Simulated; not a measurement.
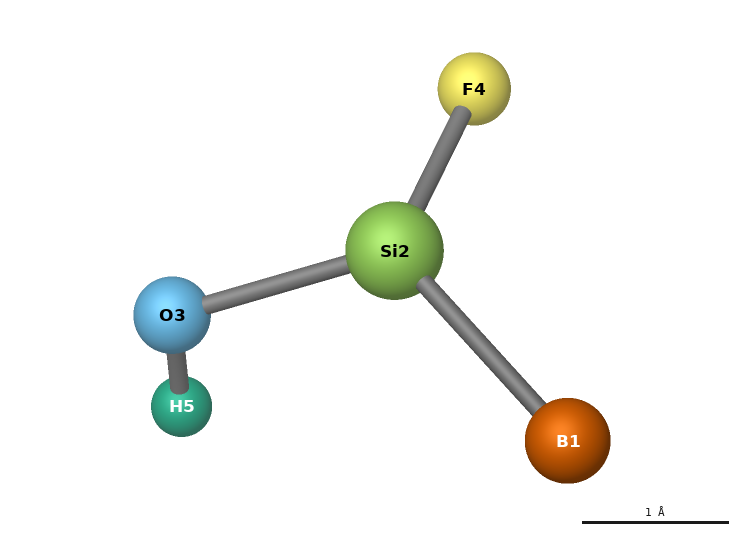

Numbered structure. Charge −1, singlet. The computed structure is the end point of a PBE0-D4/def2-TZVPD optimisation. No frequency run is at hand to confirm it as a minimum.

**Describe the coordination of atom 3.**

O3 has 2 neighbours (Si2 at 1.70, H5 at 0.96 Å); the arrangement is bent.

**Which bond is the longest?**

B1–Si2, 1.982 Å.

Run time: the PBE0-D4/def2-TZVPD run behind this (5 atoms in its input) took 30 s of wall time on 2 threads of Arm Neoverse V1. The host was shared, and the program was a development build.
